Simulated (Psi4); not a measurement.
# Run report: C2H7B, energy and gradient calculation

The run: energy and gradient calculation of C2H7B. Method and program: r2SCAN/6-311+G**, RKS (Psi4 1.11).

The geometry comes from this level: PBE0-D4/def2-TZVP.

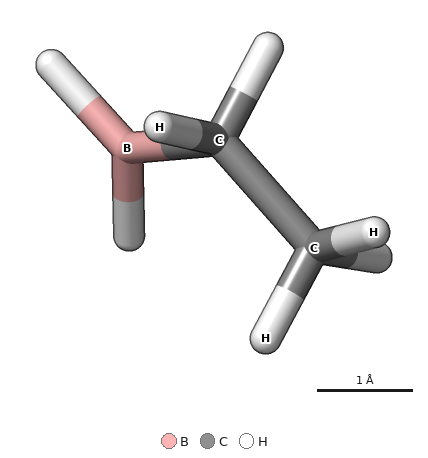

The input geometry (stick view, seen at a tilt). Bond lengths as drawn: B–C 1.55 Å, B–H 1.20 Å, C–C 1.52 Å and C–H 1.09 to 1.10 Å.

### Input file (c2h7b.in)
```
memory 1600 mb

molecule m {
  0 1
  B     -0.923200     0.854800    -0.729500
  C      0.421700     0.293700    -0.199000
  C      0.384700    -0.913600     0.727600
  H     -1.979600     0.366600    -0.436300
  H     -0.919600     1.807100    -1.458300
  H      0.950700     1.138100     0.271400
  H      1.046800     0.094100    -1.084500
  H      1.384300    -1.226700     1.039300
  H     -0.190300    -0.697600     1.631400
  H     -0.092300    -1.767800     0.240900
  symmetry c1
}

set globals {
  basis 6-311+G**
  scf_type df
  guess modhuckel
}

energy_value = gradient("r2scan")
```

Launched with:
```bash
psi4 c2h7b.in c2h7b.out -n 1
```

### Log
```
Psi4 1.11 release

gradient() will perform analytic gradient computation.

   => Loading Basis Set <=

    Name: 6-311+G**
    Role: ORBITAL
    Keyword: BASIS

         ---------------------------------------------------------
                                   SCF
                              RKS Reference
                        1 Threads,   1525 MiB Core
         ---------------------------------------------------------

  ==> Geometry <==

    Molecular point group: c1
    Full point group: C1

    Geometry (in Angstrom), charge = 0, multiplicity = 1:

       Center              X                  Y                   Z               Mass
    ------------   -----------------  -----------------  -----------------  -----------------
         B           -0.916414502779     0.814777380367    -0.694253948846    11.009305360000
         C            0.428485497221     0.253677380367    -0.163753948846    12.000000000000
         C            0.391485497221    -0.953622619633     0.762846051154    12.000000000000
         H           -1.972814502779     0.326577380367    -0.401053948846     1.007825032230
         H           -0.912814502779     1.767077380367    -1.423053948846     1.007825032230
         H            0.957485497221     1.098077380367     0.306646051154     1.007825032230
         H            1.053585497221     0.054077380367    -1.049253948846     1.007825032230
         H            1.391085497221    -1.266722619633     1.074546051154     1.007825032230
         H           -0.183514502779    -0.737622619633     1.666646051154     1.007825032230
         H           -0.085514502779    -1.807822619633     0.276146051154     1.007825032230

  Running in c1 symmetry.

  Rotational constants: A =      1.12473  B =      0.28516  C =      0.24779 [cm^-1]
  Rotational constants: A =  33718.56293  B =   8548.75140  C =   7428.52743 [MHz]
  Nuclear repulsion =   68.819287239334315

  Charge       = 0
  Multiplicity = 1
  Electrons    = 24
  Nalpha       = 12
  Nbeta        = 12

  ==> Algorithm <==

  SCF Algorithm Type is DF.
  DIIS enabled.
  MOM disabled.
  Fractional occupation disabled.
  Guess Type is MODHUCKEL.
  Energy threshold   = 1.00e-08
  Density threshold  = 1.00e-08
  Integral threshold = 1.00e-12

  ==> Primary Basis <==

  Basis Set: 6-311+G**
    Blend: 6-311+G**
    Number of shells: 58
    Number of basis functions: 108
    Number of Cartesian functions: 111
    Spherical Harmonics?: true
    Max angular momentum: 2

  ==> DFT Potential <==

   => LibXC <=

    Version 7.1.2

   => Composite Functional: R2SCAN <=

    r2SCAN Meta-GGA XC Functional  (0.1021/acs.jpclett.0c02405)

    Deriv               =              1
    GGA                 =           TRUE
    Meta                =           TRUE

    Exchange Hybrid     =          FALSE
    MP2 Hybrid          =          FALSE

   => Exchange Functionals <=

    1.0000   XC_MGGA_X_R2SCAN

   => Correlation Functionals <=

    1.0000   XC_MGGA_C_R2SCAN

   => LibXC Density Thresholds  <==

    XC_MGGA_C_R2SCAN:  1.00E-15
    XC_MGGA_X_R2SCAN:  1.00E-11

   => Molecular Quadrature <=

    Radial Scheme          =       TREUTLER
    Pruning Scheme         =           NONE
    Nuclear Scheme         =       TREUTLER

    Blocking Scheme        =         OCTREE
    BS radius alpha        =              1
    Pruning alpha          =              1
    Radial Points          =             75
    Spherical Points       =            302
    Total Points           =         216677
    Total Blocks           =           1643
    Max Points             =            256
    Max Functions          =            108
    Weights Tolerance      =       1.00E-15

   => Loading Basis Set <=

    Name: (6-311+G** AUX)
    Role: JKFIT
    Keyword: DF_BASIS_SCF

  ==> Integral Setup <==

  DFHelper Memory: AOs need 0.050 GiB; user supplied 0.050 GiB.
  SCF_SUBTYPE=INCORE selected. In-core MEM_DF algorithm will be used.
  Using in-core AOs.

  ==> MemDFJK: Density-Fitted J/K Matrices <==

    J tasked:                   Yes
    K tasked:                    No
    wK tasked:                   No
    Memory [MiB]:                50
    Algorithm:                 Core
    Schwarz Cutoff:           1E-12
    Mask sparsity (%):       0.3258
    Fitting Condition:        1E-10

   => Auxiliary Basis Set <=

  Basis Set: (6-311+G** AUX)
    Blend: HEAVY-AUG-CC-PVTZ-JKFIT
    Number of shells: 160
    Number of basis functions: 522
    Number of Cartesian functions: 638
    Spherical Harmonics?: true
    Max angular momentum: 4

  Cached 50.0% of DFT collocation blocks in 0.737 [GiB].

  Minimum eigenvalue in the overlap matrix is 1.3968049805E-04.
  Reciprocal condition number of the overlap matrix is 1.4984217290E-05.
    Using symmetric orthogonalization.

  ==> Pre-Iterations <==

   -------------------------------------------------------
    Irrep   Nso     Nmo     Nalpha   Nbeta   Ndocc  Nsocc
   -------------------------------------------------------
     A        108     108      12      12      12       0
   -------------------------------------------------------
    Total     108     108      12      12      12       0
   -------------------------------------------------------

  ==> Iterations <==

                           Total Energy        Delta E     RMS |[F,P]|

   @DF-RKS iter   1:  -104.17089799465326   -1.04171e+02   1.38446e-02 ADIIS/DIIS
   @DF-RKS iter   2:  -104.72383340238079   -5.52935e-01   8.60245e-03 ADIIS/DIIS
   @DF-RKS iter   3:  -105.04764938209155   -3.23816e-01   4.97818e-03 ADIIS/DIIS
   @DF-RKS iter   4:  -105.19619129041580   -1.48542e-01   6.83940e-04 ADIIS/DIIS
   @DF-RKS iter   5:  -105.19902642285697   -2.83513e-03   1.46277e-04 ADIIS/DIIS
   @DF-RKS iter   6:  -105.19916968172402   -1.43259e-04   4.91249e-05 DIIS
   @DF-RKS iter   7:  -105.19918530400390   -1.56223e-05   9.75423e-06 DIIS
   @DF-RKS iter   8:  -105.19918591019142   -6.06188e-07   3.54489e-06 DIIS
   @DF-RKS iter   9:  -105.19918597853098   -6.83396e-08   1.10545e-06 DIIS
   @DF-RKS iter  10:  -105.19918598639184   -7.86086e-09   8.66756e-08 DIIS
   @DF-RKS iter  11:  -105.19918598644915   -5.73124e-11   1.53936e-08 DIIS
   @DF-RKS iter  12:  -105.19918598645083   -1.67688e-12   3.31662e-09 DIIS
  Energy and wave function converged.

  ==> Post-Iterations <==

   Electrons on quadrature grid:
      Ntotal   =   23.9999959774 ; deviation = -4.023e-06

    Orbital Energies [Eh]
    ---------------------

    Doubly Occupied:

       1A    -10.021462     2A    -10.018536     3A     -6.624976
       4A     -0.726696     5A     -0.595130     6A     -0.454371
       7A     -0.411146     8A     -0.387070     9A     -0.352099
      10A     -0.318715    11A     -0.290297    12A     -0.283558

    Virtual:

      13A     -0.068275    14A      0.020580    15A      0.052343
      16A      0.059883    17A      0.064221    18A      0.084733
      19A      0.095119    20A      0.098923    21A      0.105602
      22A      0.124921    23A      0.130570    24A      0.138644
      25A      0.148901    26A      0.161273    27A      0.170506
      28A      0.200064    29A      0.206871    30A      0.210189
      31A      0.232265    32A      0.258232    33A      0.272444
      34A      0.313721    35A      0.384084    36A      0.391235
      37A      0.402518    38A      0.429732    39A      0.455727
      40A      0.483480    41A      0.499284    42A      0.539671
      43A      0.586762    44A      0.600950    45A      0.619398
      46A      0.619814    47A      0.642593    48A      0.644487
      49A      0.679224    50A      0.735214    51A      0.750302
      52A      0.761108    53A      0.838969    54A      0.870869
      55A      0.961536    56A      1.006299    57A      1.139552
      58A      1.173809    59A      1.208130    60A      1.250644
      61A      1.305928    62A      1.386906    63A      1.475412
      64A      1.553636    65A      1.561955    66A      1.574529
      67A      1.621661    68A      1.642697    69A      1.683717
      70A      1.701927    71A      1.702813    72A      1.735674
      73A      1.828691    74A      1.839362    75A      1.937314
      76A      1.953385    77A      2.013150    78A      2.047580
      79A      2.087590    80A      2.109949    81A      2.205120
      82A      2.236515    83A      2.265817    84A      2.337369
      85A      2.352819    86A      2.508489    87A      2.560678
      88A      2.564034    89A      2.601894    90A      2.632277
      91A      2.633119    92A      2.665852    93A      2.688212
      94A      2.696626    95A      2.727656    96A      2.814634
      97A      2.870380    98A      2.880111    99A      2.963015
     100A      3.265279   101A      3.704598   102A      3.829922
     103A      3.894982   104A      3.900136   105A      4.350361
     106A     14.618192   107A     23.942240   108A     24.033078

    Final Occupation by Irrep:
              A
    DOCC [    12 ]
    NA   [    12 ]
    NB   [    12 ]

  @DF-RKS Final Energy:  -105.19918598645083

   => Energetics <=

    Nuclear Repulsion Energy =             68.8192872393343151
    One-Electron Energy =                -275.6162193194155634
    Two-Electron Energy =                 119.0513107521076250
    DFT Exchange-Correlation Energy =     -17.4535646584771840
    Empirical Dispersion Energy =           0.0000000000000000
    VV10 Nonlocal Energy =                  0.0000000000000000
    Total Energy =                       -105.1991859864508285

Computation Completed

Properties will be evaluated at   0.000000,   0.000000,   0.000000 [a0]

Properties computed using the SCF density matrix

 Multipole Moments:

 ------------------------------------------------------------------------------------
     Multipole            Electronic (a.u.)      Nuclear  (a.u.)        Total (a.u.)
 ------------------------------------------------------------------------------------

 L = 1.  Multiply by 2.5417464519 to convert [e a0] to [Debye]
 Dipole X            :         -0.8450939            1.1059659            0.2608720
 Dipole Y            :          1.2470320           -1.3079605           -0.0609285
 Dipole Z            :         -1.0188854            1.0845237            0.0656383
 Magnitude           :                                                    0.2758167

 ------------------------------------------------------------------------------------

	total time  =         27 seconds =       0.45 minutes

         ------------------------------------------------------------
                                   SCF GRAD
         ------------------------------------------------------------

  ==> Geometry <==

    Molecular point group: c1
    Full point group: C1

    Geometry (in Angstrom), charge = 0, multiplicity = 1:

       Center              X                  Y                   Z               Mass
    ------------   -----------------  -----------------  -----------------  -----------------
         B           -0.916414502779     0.814777380367    -0.694253948846    11.009305360000
         C            0.428485497221     0.253677380367    -0.163753948846    12.000000000000
         C            0.391485497221    -0.953622619633     0.762846051154    12.000000000000
         H           -1.972814502779     0.326577380367    -0.401053948846     1.007825032230
         H           -0.912814502779     1.767077380367    -1.423053948846     1.007825032230
         H            0.957485497221     1.098077380367     0.306646051154     1.007825032230
         H            1.053585497221     0.054077380367    -1.049253948846     1.007825032230
         H            1.391085497221    -1.266722619633     1.074546051154     1.007825032230
         H           -0.183514502779    -0.737622619633     1.666646051154     1.007825032230
         H           -0.085514502779    -1.807822619633     0.276146051154     1.007825032230

  Nuclear repulsion =   68.819287239334315

  ==> Basis Set <==

  Basis Set: 6-311+G**
    Blend: 6-311+G**
    Number of shells: 58
    Number of basis functions: 108
    Number of Cartesian functions: 111
    Spherical Harmonics?: true
    Max angular momentum: 2

  ==> DFJKGrad: Density-Fitted SCF Gradients <==

    Gradient:                    1
    J tasked:                  Yes
    K tasked:                   No
    wK tasked:                  No
    Integrals threads:           1
    Memory [MiB]:             1144
    Schwarz Cutoff:          1E-12
    Fitting Condition:       1E-10

   => Auxiliary Basis Set <=

  Basis Set: (6-311+G** AUX)
    Blend: HEAVY-AUG-CC-PVTZ-JKFIT
    Number of shells: 160
    Number of basis functions: 522
    Number of Cartesian functions: 638
    Spherical Harmonics?: true
    Max angular momentum: 4

  ==> DFT Potential <==

   => LibXC <=

    Version 7.1.2

   => Composite Functional: R2SCAN <=

    r2SCAN Meta-GGA XC Functional  (0.1021/acs.jpclett.0c02405)

    Deriv               =              1
    GGA                 =           TRUE
    Meta                =           TRUE

    Exchange Hybrid     =          FALSE
    MP2 Hybrid          =          FALSE

   => Exchange Functionals <=

    1.0000   XC_MGGA_X_R2SCAN

   => Correlation Functionals <=

    1.0000   XC_MGGA_C_R2SCAN

   => LibXC Density Thresholds  <==

    XC_MGGA_C_R2SCAN:  1.00E-15
    XC_MGGA_X_R2SCAN:  1.00E-11

   => Molecular Quadrature <=

    Radial Scheme          =       TREUTLER
    Pruning Scheme         =           NONE
    Nuclear Scheme         =       TREUTLER

    Blocking Scheme        =         OCTREE
    BS radius alpha        =              1
    Pruning alpha          =              1
    Radial Points          =             75
    Spherical Points       =            302
    Total Points           =         216677
    Total Blocks           =           1643
    Max Points             =            256
    Max Functions          =            108
    Weights Tolerance      =       1.00E-15

  -Total Gradient:
     Atom            X                  Y                   Z
    ------   -----------------  -----------------  -----------------
       1        0.001219402577    -0.000779549069     0.000697348345
       2        0.001396179192    -0.002212979129     0.001823494354
       3       -0.000112945710     0.002557420318    -0.001998826880
       4       -0.000208009340     0.000069539825    -0.000067554353
       5       -0.000033591779     0.000093160382    -0.000077071373
       6       -0.001007003343    -0.001174455031    -0.000402138505
       7       -0.001080657712     0.000014987276     0.001107481416
       8       -0.001127213300     0.000555729086    -0.000494179875
       9        0.000603463460    -0.000178871886    -0.000954969011
      10        0.000497224455     0.000936576202     0.000467780489

	total time  =          3 seconds =       0.05 minutes

    Psi4 run time: 0:00:30.86
```

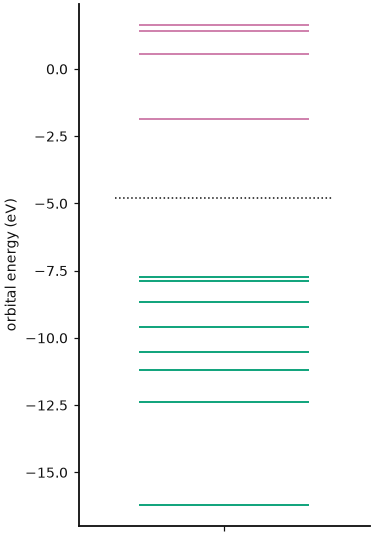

Orbital energies near the frontier; the dotted line parts filled from empty levels, and levels within 0.02 eV of each other stand side by side. Highest filled −7.72 eV, lowest empty −1.86 eV, 5.86 eV apart.

### Results in brief

```json
{"quantity": "outcome", "value": "converged"}
{"quantity": "total energy", "value": "−105.199186 hartree"}
{"quantity": "basis functions", "value": "108"}
{"quantity": "largest force", "value": "0.167 eV/Å"}
{"quantity": "HOMO", "value": "−7.72 eV"}
{"quantity": "LUMO", "value": "−1.86 eV"}
{"quantity": "dipole moment", "value": "0.70 D"}
{"quantity": "hardware", "value": "1 thread of Intel Xeon @ 3.00GHz (Skylake/Cascade Lake), 64 GiB of memory available, shared host"}
{"quantity": "wall time", "value": "32 s"}
{"quantity": "peak memory", "value": "1 GiB"}
```
